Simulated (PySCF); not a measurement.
# C₆H₃F₂ (SMILES FC1=C=C(F)[CH-]C=C1) (charge −1): what the fields show

```xyz
11

F    -2.2354   -1.5593    0.0564
C    -1.0748   -0.8025    0.0234
C    -1.3002    0.5783    0.0115
C    -0.1830    1.4165   -0.0250
C     1.0939    0.8505   -0.0451
C     1.1837   -0.5454   -0.0241
F     2.4834   -1.0236   -0.0362
C     0.1430   -1.4503    0.0108
H    -2.3166    0.9844    0.0300
H    -0.3067    2.5040   -0.0370
H     1.9938    1.4735   -0.0747
```

Geometry: PBE0-D3(BJ)/ma-def2-SVP.

The calculation used DFT single point, gas phase, functional wB97X (PySCF 2.14.0, density-fitted response routines).

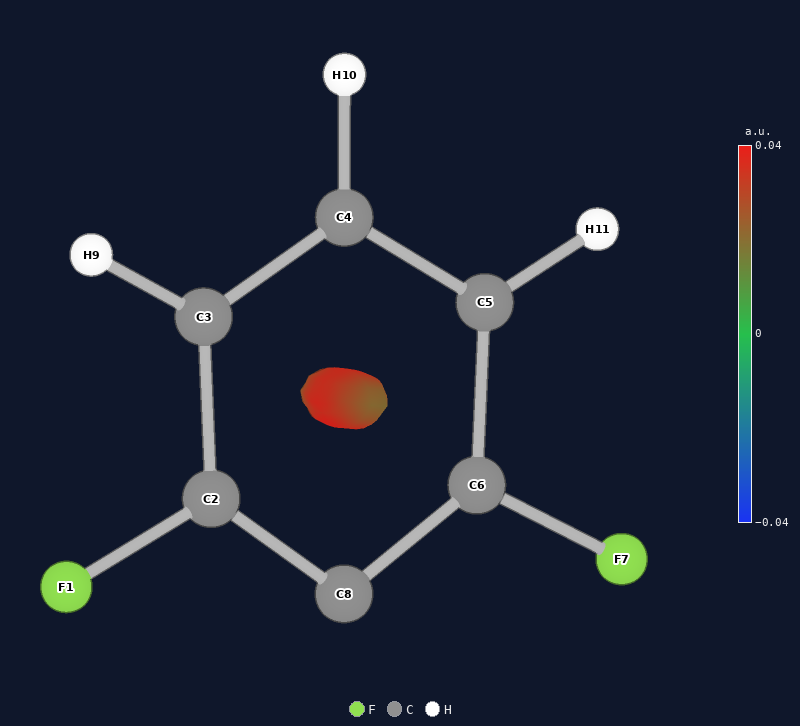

Figure 1. Non-covalent interaction (NCI) plot: the surface where the reduced density gradient is 0.5, for densities under 0.05 a.u., coloured by sign(λ₂)ρ; seen at a tilt.

Identify the weak interactions.

Answer. Inside the ring or cage of C2, C3, C4, C5, C6 and C8: steric crowding (red).

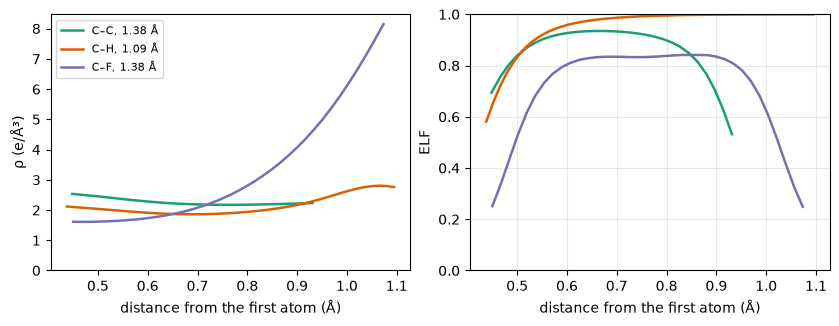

Figure 2. Electron density and ELF along straight lines between neighbouring atoms. The curves leave out the atomic cores.

Compare the contacts.

Answer. C–C (1.38 Å): ρ at the midpoint is about 2.2 e/Å³; the ELF peaks at about 0.95 between the atoms: a covalent bond.
C–H (1.09 Å): the density is about 2 e/Å³ at the midpoint; the ELF climbs to about 1 towards the hydrogen, as it does in any bond to H; an ordinary covalent bond to hydrogen.
C–F (1.38 Å): the density is about 2 e/Å³ at the midpoint, with its minimum of 1.6 e/Å³ about 0.5 Å from C; the ELF peaks at about 0.85 between the atoms (a polar covalent bond).

Time and hardware: the PySCF run behind this (11 atoms in its input) needed 25 s (wall time) on one thread of AMD EPYC 7R43, with a peak memory of 1.2 GiB. The host was shared with other jobs.
